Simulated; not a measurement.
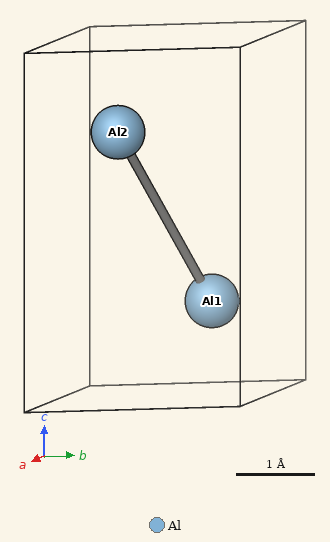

The input geometry (ball-and-stick view of the cell of the calculation, set on other vectors, seen slightly off an axis; atoms are numbered from 1 in the order of the input). An atom can appear more than once, as a periodic image. Near neighbours in the periodic cell (some may lie outside the picture): Al has 12 Al at 2.85 Å.

**Single-point calculation, with input and output: Al**

The run: single-point calculation of Al (2 atoms in the cell). Method and program: DFT, PBEsol, plane waves, PAW, no spin polarisation.

Figures and captions count atoms from 1; the log counts them from 0 in places.

Input file:
```yaml
crystal:
  lattice:
    - [1.4227496827, -2.4642747368, 0.0]
    - [1.4227496826, 2.4642747368, 0.0]
    - [0.0, 0.0, 4.6540446341]
  atoms:
    - { symbol: Al, position: [0.666666667, 0.333333333, 0.25] }
    - { symbol: Al, position: [0.333333333, 0.666666667, 0.75] }
kpoints:
  mp_grid: { grid: [13, 13, 7] }
scf:
  occupations: { method: fermi_dirac, width: 0.1 }
hamiltonian:
  xc: pbesol
  pseudopotentials: { kind: paw }
output:
  forces: true
  stress: true
  eigenvalues: true
basis:
  ecutrho_ratio: 8
accuracy: low
```

Command:
```bash
dft run input.yaml --threads 2 --pin off --max-ram 4096MiB --backend cpu --events-out ev --progress --plain --runs-dir out
```

Output:
```
Engine: dft, aarch64-unknown-linux-gnu
Pseudopotentials: kind: paw
Pseudopotential: Al, paw, valence charge 3, recommended cutoff 420 eV (normal), Al.paw
Functional definition: PBEsol
  exchange = pbesol_x
  correlation = pbesol_c
Crystal: 2 atoms, lattice volume = 32.635 Å³
Basis set: ecut = 420 eV, 627 PW (Γ), exchange–correlation on 54×54×90 points (8 copies of the dense FFT grid, shifted against one another)
Bands: 7, of which v1, the nominal top of the filled ones, is band 3 counted from 1 (2 counted from 0)
Symmetry: 24 space group operations
Space group: P63/mmc (ITA 194), of the structure as read, at distance tolerance 3.2e-5 Å
k-points: 84 of 1183
Non-local potential: Al, projectors of the file, l = 0: 2, l = 1: 2, l = 2: 1
PAW form: soft (Blöchl's): semilocal exchange-correlation on the pseudo side does not see the compensation charge
PAW frozen core: Al, regenerated for the run's functional, and the local potential with it (the file was generated under x = pbe(κ = 0.804, μ = 0.2195149727645171), c = pbe(β = 0.06672455060314922))
PAW one-centre angular grid: Al, 110 points (default); XC on 64 Gauss nodes
Initial density: superposition of atomic densities (neutral atoms: chi_scale 0, normalization atom), corrected by the library's trained network
Initial wavefunctions: pseudopotential atomic-orbital guess
Functional: x = pbesol(κ = 0.804, μ = 0.12345679012345678), c = pbesol(β = 0.046)
SCF iter   1: F=—  HF=-1049.047454 eV  |F-HF|=—  |Δ(HF+E_count)|=         —  Δρ=1.92e-3  dr2=1.38e-3  ethr=1.77e-3  ⟨swp⟩=5.4  Hψ=4888  notcnv=0
preconditioner: auto → none  [metal: Δε(μ)=0.088 eV  Ē_g=9.017 eV  σ=0.100 eV  W_gap=0.21  n_scr=2 (ndim 8)  ℏωp=15.9 eV  f_vac=0.000  D(μ)=0.71/eV (n_scr^D=2)  sad-step TF]
SCF iter   2: F=—  HF=-1049.047263 eV  |F-HF|=—  |Δ(HF+E_count)|=   1.91e-4  Δρ=1.17e-3  dr2=5.35e-4  ethr=2.30e-5  ⟨swp⟩=1.0  Hψ=1264  notcnv=0
SCF iter   3: F=—  HF=-1049.047095 eV  |F-HF|=—  |Δ(HF+E_count)|=   1.68e-4  Δρ=4.63e-5  dr2=3.74e-7  ethr=8.91e-6  ⟨swp⟩=1.8  Hψ=761  notcnv=0
SCF iter   4: F=—  HF=-1049.047095 eV  |F-HF|=—  |Δ(HF+E_count)|=   2.22e-7  Δρ=6.13e-6  dr2=9.73e-9  ethr=6.23e-9  ⟨swp⟩=2.4  Hψ=860  notcnv=0
iter 5 did not close the SCF: its close was put off for the readings that it lacked (scf_convergence_deferred on its scf_iter line)
SCF iter   5: F=-1049.047095 eV  HF=-1049.047095 eV  |F-HF|=1.64e-11  |Δ(HF+E_count)|=   1.92e-9  Δρ=9.02e-7  dr2=1.45e-10  ethr=1.62e-10  ⟨swp⟩=1.8  Hψ=745  notcnv=0
SCF iter   6: F=-1049.047095 eV  HF=-1049.047095 eV  |F-HF|=6.82e-13  |Δ(HF+E_count)|=  1.93e-11  Δρ=1.35e-8  dr2=2.61e-14  ethr=2.41e-12  ⟨swp⟩=1.8  Hψ=1880  notcnv=0
SCF 1 converged in 6 iterations: F = -1049.047095 eV  dr2 = 2.61e-14
  greatest PAW one-centre occupation: 0.456 electrons in one spin orbital (limit 2), on the Al atom at site 1 (counted from 0), in its partial waves of l = 0
```

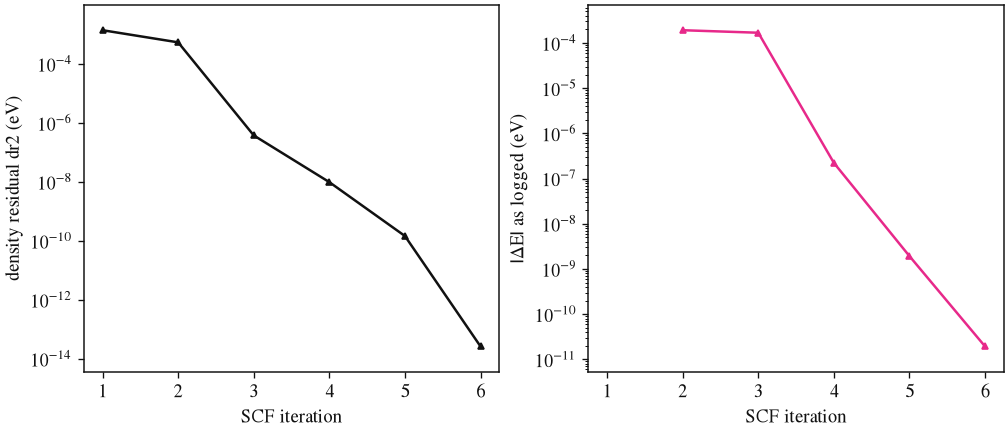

Convergence of the self-consistent field: density residual dr2 and size of the energy change against the SCF iteration. The residual falls at every step.

```
SCF converged after 6 iterations
Free energy (F): -1049.047095 eV
Harris-Foulkes:  -1049.047095 eV  (|F-HF|=6.82e-13)
Internal energy: -1049.022985 eV  (E = F + TS)
E sigma→0 (E₀):  -1049.035040 eV
Entropy (-TS):   -0.024110 eV (-12.055 meV/atom)
Fermi energy:    7.996612 eV
--- Per-component energies (eV) ---
  E_band       = 21.356797
  E_kinetic    = 45.934953
  E_local      = 19.864754  (includes V_loc(G=0)·N_el)
  E_nonlocal   = 20.889067
  E_hartree    = 0.197592
  E_xc         = -78.942317
  E_vxc        = -58.479173  (∫ρ·V_xc dr)
  E_paw        = -909.434382  (= ΣΔE_a)
  E_vpaw       = -7.247989  (= ΣTr[D̂ρ^β])
  E_aug_tail   = -0.000000  (compensation charges beyond the density's cutoff)
  E_ewald      = -147.570931
  E_core_change = 0.038278  (= ΣΔE_core)
  E_smearing   = -0.024110  (= −TS)
  E_closure    = 0.000000  (closes the sum)
  Σ components = -1049.047095   (vs F -1049.047095, Δ=0.00e0)
--- Forces (eV/Å), atoms counted from 1 ---
  atom   1  Al    -0.00000000    -0.00000000     0.00000000
  atom   2  Al     0.00000000     0.00000000     0.00000000
  max |Σ_I F_I| component: 2.31e-18 eV/Å
--- Stress (GPa, compression-positive) ---
        0.023048       0.000000      -0.000000
       -0.000000       0.023048      -0.000000
       -0.000000      -0.000000      -0.293221
  P = ⅓ Tr σ = -0.0824 GPa (-0.824 kbar)
--- Band table (eV; the first three rows and the last of 84) ---
  k-point 0: bands = ["-3.2018", "3.3612", "3.5864", "18.6491", "18.6491", "18.9940", "18.9940"]
  k-point 1: bands = ["-3.0625", "1.7281", "5.4636", "18.3330", "18.7554", "18.7554", "19.1113"]
  k-point 2: bands = ["-2.6454", "0.2400", "7.6831", "15.5598", "19.0710", "19.0710", "19.4520"]
  k-point 83: bands = ["4.6719", "5.4158", "6.4696", "6.6765", "7.6555", "7.6984", "16.6575"]
```

Summary:

| quantity | value |
| --- | --- |
| outcome | converged |
| space group (tolerance 0.01 Å) | P6₃/mmc (194) |
| electrons treated | 6 |
| free energy | −1049.0471 eV |
| Fermi energy | 7.997 eV |
| pressure | −0.08 GPa |
| largest force (length of the vector) | under 0.001 eV/Å |
| hardware | 2 threads of Arm Neoverse V1, 24 GiB of memory available, shared host |
| wall time | 0.82 s (CPU time 1.5 s) |
| peak memory | 0.29 GiB |

Settings chosen away from the usual ones: basis.ecutrho_ratio = 8, accuracy = "low". These settings are looser than, or depart from, a standard set-up, so the numbers are not reference values for this system. The input asks for low accuracy.
